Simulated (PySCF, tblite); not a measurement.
**C5H14GeN2: geometry, infrared bands and NMR shifts**

Aim: predict the infrared bands and NMR shifts of C5H14GeN2 (`[GeH3][NH]N1CCCCC1`).

Computed with tblite 0.8.0 and PySCF 2.14.0, with density-fitted response routines of our own, on a single molecule in the gas phase. Atoms count from 0, in the outputs and in this text.

**1. The starting structure**

22 atoms, charge 0, multiplicity 1; geometry from: force field or distance geometry start.

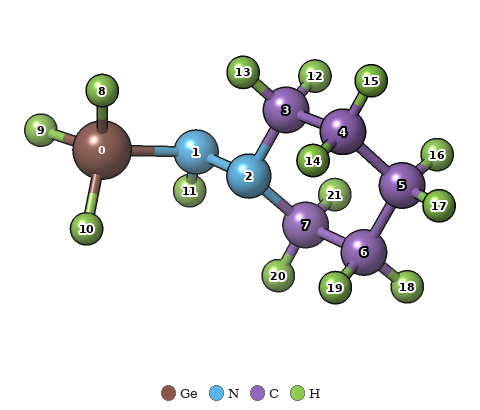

The starting geometry (germanium brown, nitrogen blue, carbon purple, hydrogen green), atoms numbered.

**2. Optimising the geometry with GFN2-xTB**

What the job is given:

```
{"job": {"kind": "relax", "xc": "GFN2-xTB", "basis": "xTB"}, "charge": 0, "multiplicity": 1}
Ge     3.202600     0.091800    -0.023300
N      1.684400    -0.727300    -0.771200
N      0.562700    -0.050200    -0.262900
C      0.030100    -0.810300     0.869800
C     -1.177600    -0.108800     1.505800
C     -2.280100     0.090500     0.448900
C     -1.715700     0.798600    -0.790700
C     -0.477100     0.060200    -1.313800
H      3.213900    -0.111200     1.515300
H      4.470400    -0.531000    -0.628000
H      3.154500     1.609000    -0.344500
H      1.791900    -0.584100    -1.790600
H     -0.261900    -1.846100     0.573400
H      0.818800    -0.910900     1.658300
H     -0.862600     0.889300     1.901600
H     -1.575800    -0.712500     2.353100
H     -2.693900    -0.893700     0.163600
H     -3.098000     0.694600     0.886200
H     -2.498200     0.834100    -1.570600
H     -1.432100     1.841900    -0.521000
H     -0.090700     0.643100    -2.175400
H     -0.776200    -0.952300    -1.684900
```

The run is started by

```
$ OMP_NUM_THREADS=1 python probes_run.py task.json out
```

One launch serves the whole session: the jobs run in the order shown.

The program printed:

```text
step      E/eV     max force
  0    -696.38898    2.324
  1    -696.53414    0.637
  2    -696.58207    0.458
  3    -696.61354    0.477
  4    -696.62526    0.302
  5    -696.63601    0.228
  6    -696.64134    0.240
  7    -696.64731    0.204
  8    -696.65197    0.166
  9    -696.65733    0.172
 10    -696.66196    0.195
 11    -696.66572    0.150
 12    -696.66898    0.128
 13    -696.67257    0.170
 14    -696.67639    0.161
 15    -696.67948    0.126
 16    -696.68135    0.112
 17    -696.68263    0.100
 18    -696.68380    0.101
 19    -696.68479    0.065
 20    -696.68559    0.057
 21    -696.68633    0.079
 22    -696.68713    0.107
 23    -696.68790    0.101
 24    -696.68864    0.068
 25    -696.68935    0.062
 26    -696.69034    0.098
 27    -696.69127    0.103
 28    -696.69241    0.085
 29    -696.69351    0.081
 30    -696.69490    0.109
 31    -696.69682    0.173
 32    -696.69962    0.192
 33    -696.70287    0.251
 34    -696.70324    0.433
 35    -696.70194    0.733
 36    -696.71089    0.129
 37    -696.71419    0.117
 38    -696.72190    0.796
 39    -696.73129    0.130
 40    -696.74028    0.134
 41    -696.73530    1.093
 42    -696.75243    0.189
 43    -696.75707    0.182
 44    -696.75846    1.013
 45    -696.77055    0.189
 46    -696.77402    0.178
 47    -696.77936    0.200
 48    -696.78127    0.148
 49    -696.78693    0.120
 50    -696.79001    0.104
 51    -696.79214    0.106
 52    -696.79348    0.148
 53    -696.79465    0.099
 54    -696.79567    0.132
 55    -696.79696    0.089
 56    -696.79902    0.095
 57    -696.80100    0.109
 58    -696.80345    0.115
 59    -696.80580    0.152
 60    -696.80809    0.104
 61    -696.80955    0.330
 62    -696.81209    0.087
 63    -696.81380    0.082
 64    -696.81520    0.086
 65    -696.81675    0.085
 66    -696.81824    0.076
 67    -696.81927    0.097
 68    -696.82011    0.112
 69    -696.82098    0.098
 70    -696.82198    0.064
 71    -696.82277    0.054
 72    -696.82325    0.055
 73    -696.82363    0.048
 74    -696.82402    0.043
 75    -696.82434    0.034
 76    -696.82453    0.030
 77    -696.82465    0.030
 78    -696.82478    0.031
 79    -696.82499    0.037
 80    -696.82527    0.044
 81    -696.82557    0.047
 82    -696.82585    0.041
 83    -696.82613    0.041
 84    -696.82641    0.044
 85    -696.82671    0.046
 86    -696.82705    0.049
 87    -696.82743    0.042
 88    -696.82783    0.039
 89    -696.82821    0.030
 90    -696.82851    0.033
 91    -696.82872    0.028
 92    -696.82886    0.028
 93    -696.82894    0.017
 94    -696.82899    0.019
 95    -696.82903    0.014
 96    -696.82906    0.015
 97    -696.82908    0.010
 98    -696.82910    0.008
```

The steps of the relaxation: (not every step is listed)

| step | energy from step 0 (eV) | largest force (eV/Å) |
| --- | --- | --- |
| 0 | 0.0000 | 2.3240 |
| 1 | -0.1452 | 0.6366 |
| 2 | -0.1931 | 0.4575 |
| 3 | -0.2246 | 0.4771 |
| 4 | -0.2363 | 0.3021 |
| 5 | -0.2470 | 0.2278 |
| 6 | -0.2524 | 0.2402 |
| 7 | -0.2583 | 0.2040 |
| 8 | -0.2630 | 0.1658 |
| 16 | -0.2924 | 0.1121 |
| 24 | -0.2997 | 0.0680 |
| 32 | -0.3106 | 0.1918 |
| 40 | -0.3513 | 0.1341 |
| 48 | -0.3923 | 0.1475 |
| 56 | -0.4100 | 0.0948 |
| 64 | -0.4262 | 0.0862 |
| 72 | -0.4343 | 0.0549 |
| 80 | -0.4363 | 0.0437 |
| 88 | -0.4389 | 0.0387 |
| 93 | -0.4400 | 0.0172 |
| 94 | -0.4400 | 0.0188 |
| 95 | -0.4401 | 0.0140 |
| 96 | -0.4401 | 0.0151 |
| 97 | -0.4401 | 0.0103 |
| 98 | -0.4401 | 0.0081 |

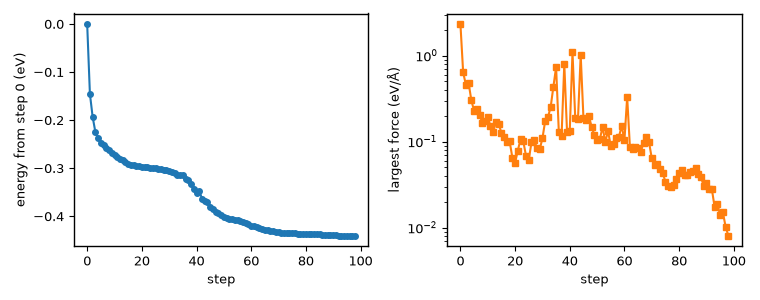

Energy and force, step by step.

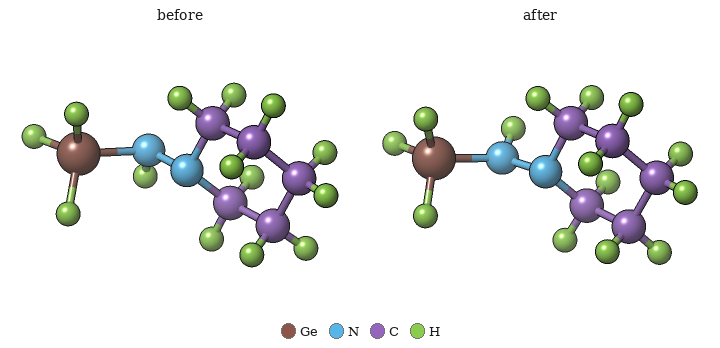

The geometry before (left) and after (right).

Distances of close pairs at the start and the end, largest changes first:

| bond | before (Å) | after (Å) | change (Å) |
| --- | --- | --- | --- |
| Ge0–N1 | 1.880 | 1.808 | -0.072 |
| Ge0–H10 | 1.552 | 1.489 | -0.063 |
| Ge0–H8 | 1.552 | 1.507 | -0.045 |
| Ge0–H9 | 1.537 | 1.494 | -0.043 |
| N2–C7 | 1.482 | 1.453 | -0.029 |
| C4–H14 | 1.119 | 1.091 | -0.028 |
| C3–H13 | 1.120 | 1.095 | -0.025 |
| C6–H19 | 1.114 | 1.091 | -0.023 |

The next job starts from the end point, and lists it.

**3. Vibrational analysis with GFN2-xTB**

What the job is given:

```
{"job": {"kind": "ir", "xc": "GFN2-xTB", "basis": "xTB"}, "charge": 0, "multiplicity": 1}
Ge     3.222305     0.211301    -0.086438
N      1.722271    -0.500389    -0.803314
N      0.514935    -0.001241    -0.260403
C      0.005449    -0.830446     0.816087
C     -1.201035    -0.156967     1.459569
C     -2.289014     0.070351     0.415529
C     -1.705777     0.871233    -0.743815
C     -0.481586     0.157802    -1.306438
H      3.386209     0.012569     1.398734
H      4.369973    -0.432225    -0.793547
H      3.136736     1.671961    -0.360999
H      1.672148    -1.491830    -1.035882
H     -0.275661    -1.835339     0.445588
H      0.808277    -0.951533     1.551141
H     -0.884975     0.803510     1.869445
H     -1.573354    -0.777407     2.276641
H     -2.652536    -0.893183     0.049337
H     -3.133039     0.601682     0.858498
H     -2.447508     1.001269    -1.533402
H     -1.403237     1.856645    -0.386883
H     -0.024571     0.748337    -2.103602
H     -0.776420    -0.821521    -1.726695
```

The program printed:

```text
mode    cm-1     km/mol
  1      59.2      0.05
  2      75.7      0.15
  3     110.5      0.47
  4     166.2      2.80
  5     225.8      1.46
  6     307.9      5.71
  7     333.7      9.61
  8     385.5      2.62
  9     416.3      4.39
 10     442.4      9.06
 11     508.4     21.00
 12     542.3    134.85
 13     564.4     65.08
 14     590.6     61.21
 15     711.7    155.81
 16     770.4    226.94
 17     813.9    192.46
 18     833.0     20.29
 19     834.5      3.75
 20     863.1    100.92
 21     892.8      8.99
 22     923.1      8.92
 23     964.7      3.14
 24     981.1      0.25
 25    1004.3      2.85
 26    1085.3     10.02
 27    1100.3     20.14
 28    1106.9      2.78
 29    1129.1      0.12
 30    1143.1      2.03
 31    1161.3      1.50
 32    1223.9      3.35
 33    1240.2      0.60
 34    1247.7      3.93
 35    1266.8      3.91
 36    1309.6     22.02
 37    1324.3      0.99
 38    1341.7      5.71
 39    1343.6      3.04
 40    1349.5      1.02
 41    1365.4     14.49
 42    1468.8      1.50
 43    1478.2      0.46
 44    1478.7      1.13
 45    1482.5      0.86
 46    1498.6      0.27
 47    1919.9    292.79
 48    2034.0    387.54
 49    2097.9    426.54
 50    2780.1     66.01
 51    2800.7    129.58
 52    2937.2     61.51
 53    2962.8     23.84
 54    2976.4     17.92
 55    2979.6     39.18
 56    2982.6     50.43
 57    2989.6     98.15
 58    2994.6     39.42
 59    2999.0     80.00
 60    3228.2     35.17
```

Which atoms move in the most intense modes:

| cm⁻¹ | km/mol | atoms |
| --- | --- | --- |
| 542 | 134.8 | H11 35 %, N1 31 % |
| 712 | 155.8 | N1 40 %, H11 23 %, H9 11 %, Ge0 11 % |
| 770 | 226.9 | H10 42 %, H9 35 %, H8 12 % |
| 814 | 192.5 | H9 54 %, H8 28 %, H10 16 % |
| 1920 | 292.8 | H8 91 % |
| 2034 | 387.5 | H9 70 %, H10 22 % |
| 2098 | 426.5 | H10 75 %, H9 23 % |
| 2801 | 129.6 | H21 89 % |

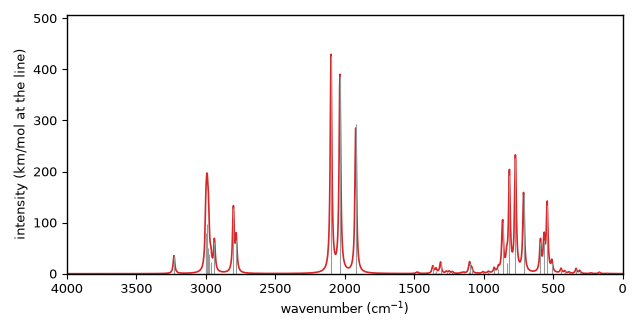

The infrared spectrum from these modes, unscaled. Lines are broadened to a width of 14 cm⁻¹ (Lorentzian).

**4. NMR shieldings: PBE0/pcSseg-1**

Same as in step 3 but for these lines:

```diff
@@ -1,2 +1,2 @@
-{"job": {"kind": "ir", "xc": "GFN2-xTB", "basis": "xTB"}, "charge": 0, "multiplicity": 1}
+{"job": {"kind": "nmr", "xc": "PBE0", "basis": "pcSseg-1"}, "charge": 0, "multiplicity": 1}
 Ge     3.222305     0.211301    -0.086438
```

Method: GIAO PBE0/pcSseg-1 NMR shielding, non-relativistic, gas phase.

The program printed:

```text
coarse grid: 78168 points
cycle   1  E = -2384.4643237930  dE =  2.658e-01  |g| = 9.166e-01  |ddm| = 4.231e+00
cycle   2  E = -2384.4401477570  dE =  2.418e-02  |g| = 9.315e-01  |ddm| = 1.063e+00
cycle   3  E = -2384.5402229477  dE = -1.001e-01  |g| = 1.172e-01  |ddm| = 6.559e-01
cycle   4  E = -2384.5424918329  dE = -2.269e-03  |g| = 5.042e-02  |ddm| = 1.363e-01
cycle   5  E = -2384.5429953204  dE = -5.035e-04  |g| = 9.749e-03  |ddm| = 5.486e-02
cycle   6  E = -2384.5430151838  dE = -1.986e-05  |g| = 2.322e-03  |ddm| = 1.153e-02
cycle   7  E = -2384.5430162536  dE = -1.070e-06  |g| = 6.504e-04  |ddm| = 2.406e-03
final grid: 166272 points
cycle   8  E = -2384.5430171757  dE = -9.919e-08  |g| = 7.744e-04  |ddm| = 3.060e-03
cycle   9  E = -2384.5430170688  dE =  1.069e-07  |g| = 1.065e-03  |ddm| = 1.507e-03
cycle  10  E = -2384.5430173023  dE = -2.335e-07  |g| = 9.429e-05  |ddm| = 8.803e-04
cycle  11  E = -2384.5430173041  dE = -1.739e-09  |g| = 1.576e-05  |ddm| = 8.452e-05
cycle  12  E = -2384.5430173041  dE = -4.638e-11  |g| = 3.505e-06  |ddm| = 1.625e-05
converged SCF energy = -2384.5430173041

GIAO shielding tensors (ppm)
atom      isotropic    diamagn.    paramagn.     s11        s22        s33       span
  0 Ge    1487.865    2754.923   -1267.058   1352.523   1454.498   1656.575    304.052
  1 N      174.922     322.856    -147.935    105.198    131.315    288.252    183.054
  2 N      161.953     320.832    -158.879    133.158    137.417    215.284     82.126
  3 C      124.395     248.270    -123.876     99.512    118.308    155.364     55.852
  4 C      156.115     247.502     -91.386    152.168    156.525    159.653      7.486
  5 C      158.987     248.399     -89.411    153.626    156.494    166.841     13.215
  6 C      156.161     247.336     -91.175    151.983    157.122    159.379      7.396
  7 C      123.142     245.996    -122.854    103.831    109.616    155.979     52.148
  8 H       27.069      28.947      -1.879     19.647     23.449     38.111     18.464
  9 H       27.581      28.186      -0.605     20.716     22.494     39.533     18.817
 10 H       27.432      29.246      -1.814     20.265     23.571     38.458     18.193
 11 H       30.319      33.555      -3.236     22.455     30.117     38.386     15.931
 12 H       30.020      32.625      -2.606     26.057     29.793     34.208      8.151
 13 H       28.466      32.742      -4.276     23.611     29.671     32.117      8.506
 14 H       30.066      31.403      -1.337     26.180     28.519     35.499      9.319
 15 H       30.073      29.877       0.197     25.029     27.897     37.295     12.266
 16 H       30.795      30.710       0.085     27.617     27.998     36.770      9.154
 17 H       30.103      29.072       1.031     25.535     27.321     37.453     11.918
 18 H       30.111      29.365       0.746     25.089     27.737     37.507     12.418
 19 H       30.052      31.026      -0.974     26.379     28.159     35.618      9.239
 20 H       28.416      31.230      -2.815     23.882     28.436     32.928      9.046
 21 H       29.849      31.824      -1.976     25.630     29.604     34.311      8.680
```

Wall time 61 s (1 thread of Arm Neoverse V1, shared host); peak memory 1 GiB.

Shifts follow as δ = σ(reference) − σ, with reference shieldings (ppm) from runs at the same level and on the same kind of geometry: 1H TMS 31.72, 13C TMS 186.9, 15N NH3 267.7, 73Ge GeMe4 1331. The references are single molecules in the gas phase, so shifts against H2O, NH3, PH3, H3PO4 or CFCl3 are not on the usual liquid scales and can be off by tens of ppm. Atoms listed in one row are averaged.

| atoms | environment | σ (ppm) | δ (ppm) |
| --- | --- | --- | --- |
| C3, C7 | sp3 CH2 bonded to N | 123.8 | 63.2 |
| C4, C6 | sp3 CH2 in a ring | 156.1 | 30.8 |
| C5 | sp3 CH2 in a ring | 159.0 | 27.9 |
| H8, H9, H10 | hydrogen on a germanium bonded to N | 27.36 | 4.36 |
| H12, H13, H20, H21 | hydrogen on an sp3 CH2 bonded to N | 29.19 | 2.53 |
| H14, H15, H18, H19 | hydrogen on an sp3 CH2 in a ring | 30.08 | 1.64 |
| H11 | hydrogen on a nitrogen bonded to Ge, N | 30.32 | 1.40 |
| H16, H17 | hydrogen on an sp3 CH2 in a ring | 30.45 | 1.27 |
| Ge0 | germanium bonded to N, 3 H | 1488 | -157 |
| N2 | nitrogen bonded to 2 C, N, in a 6-membered ring | 162.0 | 105.8 |
| N1 | nitrogen bonded to Ge, N, H | 174.9 | 92.8 |

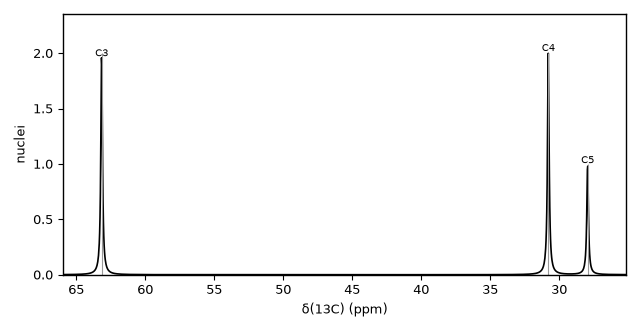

13C lines at the computed shifts, without couplings. Lines are broadened to a width of 0.14 ppm (Lorentzian).

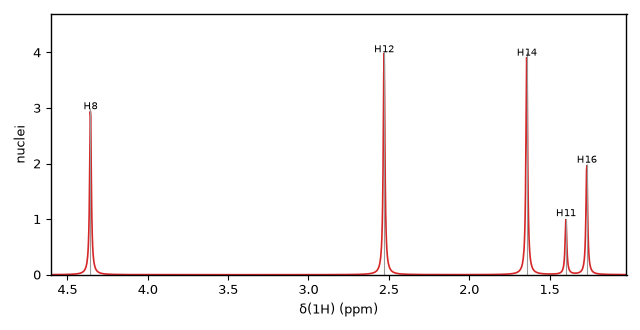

1H lines at the computed shifts, without couplings. Lines are broadened to a width of 0.01 ppm (Lorentzian).

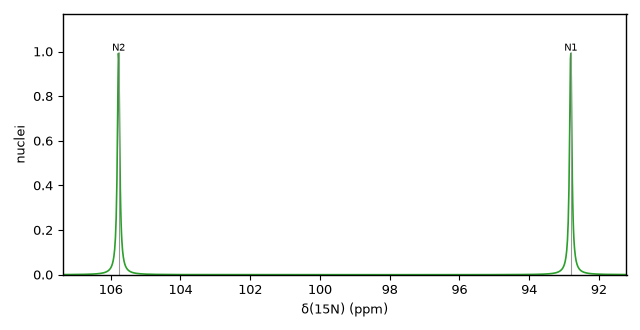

15N lines at the computed shifts, without couplings. Lines are broadened to a width of 0.08 ppm (Lorentzian).

Charges from the same density, by scheme (e):

| atoms | Mulliken | IAO | Hirshfeld | ESP fit |
| --- | --- | --- | --- | --- |
| Ge0 | 0.49 | 0.64 | 0.34 | 0.38 |
| N1 | -0.55 | -0.56 | -0.20 | -0.62 |
| N2 | -0.46 | -0.17 | -0.05 | -0.07 |
| C3, C7 | 0.00 | -0.15 | -0.04 | -0.13 |
| C4, C6 | -0.20 | -0.26 | -0.07 | -0.03 |
| C5 | -0.25 | -0.26 | -0.07 | -0.06 |

IAO charges:

Ge0 0.64; N1 -0.56; N2 -0.17; C3 -0.15; C4 -0.26; C5 -0.26; C6 -0.26; C7 -0.15; H8 -0.13; H9 -0.10; H10 -0.10; H11 0.22; H12 0.09; H13 0.14; H14 0.14; H15 0.14; H16 0.12; H17 0.14; H18 0.14; H19 0.14; H20 0.15; H21 0.09

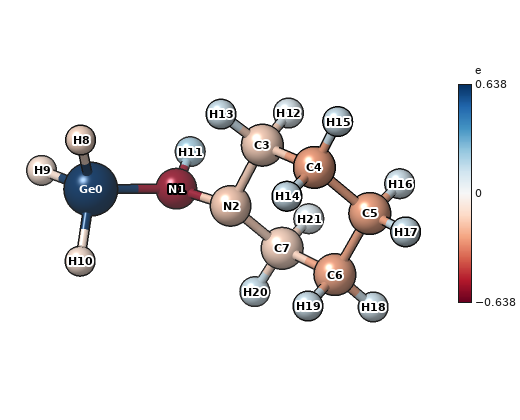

IAO charges, as colours on the atoms.

Mayer bond orders: Ge0–N1 0.86, N1–N2 0.96, N2–C3 0.93, C3–C4 1.04, C4–C5 1.04, C5–C6 1.04, C6–C7 1.04, C7–N2 0.93.

Ring of atoms N2, C3, C4, C5, C6, C7: NICS(0) -4.4, NICS(1) -3.0, NICS(1)zz 2.1 ppm (means of both faces).

The fields below are evaluated on a grid from the run's orbitals.

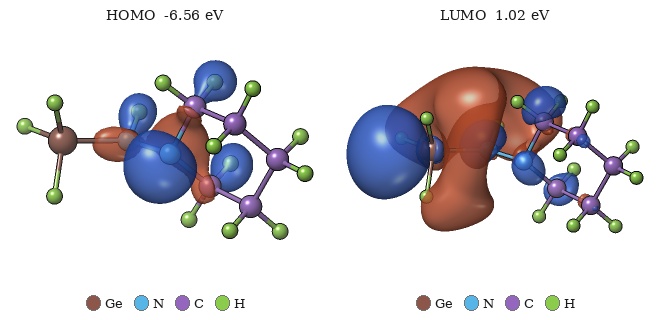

Frontier orbitals at PBE0/pcSseg-1; each surface holds 70 % of the orbital's density, blue and red mark the sign.

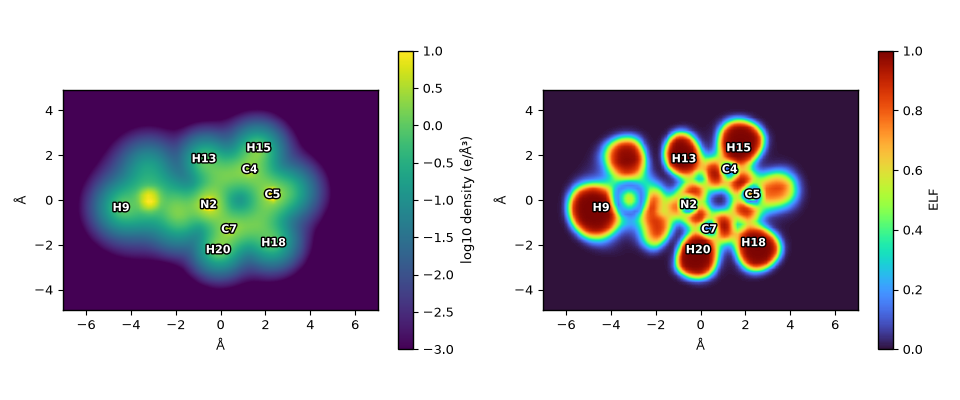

Density (left) and ELF (right) in a plane through or near 9 of the atoms.

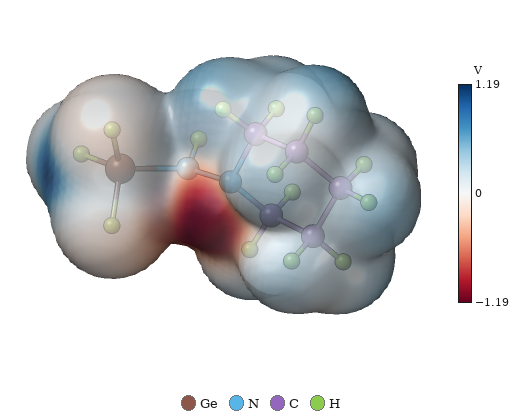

Electrostatic potential on the surface of density 0.002 e/bohr³; red is low, blue high. It runs from -1.19 V near N2 to 1.13 V near H11.

**5. What came out**

| quantity | value |
| --- | --- |
| strongest single infrared mode (GFN2-xTB) | 2098 cm⁻¹, 427 km/mol |
| zero-point energy (GFN2-xTB) | 114.6 kcal/mol |
| 13C shifts against TMS (PBE0/pcSseg-1, means over atoms taken as alike) | 63.2, 30.8, 27.9 ppm |
| 1H shifts against TMS (PBE0/pcSseg-1, means over atoms taken as alike) | 4.36, 2.53, 1.64, 1.40, 1.27 ppm |
| 73Ge shifts against GeMe4 (PBE0/pcSseg-1) | -157 ppm |
| 15N shifts against NH3 (PBE0/pcSseg-1) | 105.8, 92.8 ppm |
| surface potential, least and greatest | -1.19 V and 1.13 V |

Over 98 steps the energy fell by 0.440 eV; of the close pairs, Ge0–N1 changed most, 1.880 to 1.808 Å. All 60 modes are real, so the xTB geometry is a minimum. The strongest single mode, at 2098 cm⁻¹, moves mainly H10. Unscaled tight-binding wavenumbers are off by several per cent, some by more. Its intensities can rank the bands wrongly. C3, C7 (mean) (sp3 CH2 bonded to N) lies farthest downfield among carbon, at 63.2 ppm; deshielded by the electronegative neighbour. At PBE0/pcSseg-1: The widest tensor belongs to Ge0: span 304 ppm, with a paramagnetic part of -1267 ppm. Spin-orbit coupling is left out, which matters for shieldings and couplings at and beside the heavy atoms.
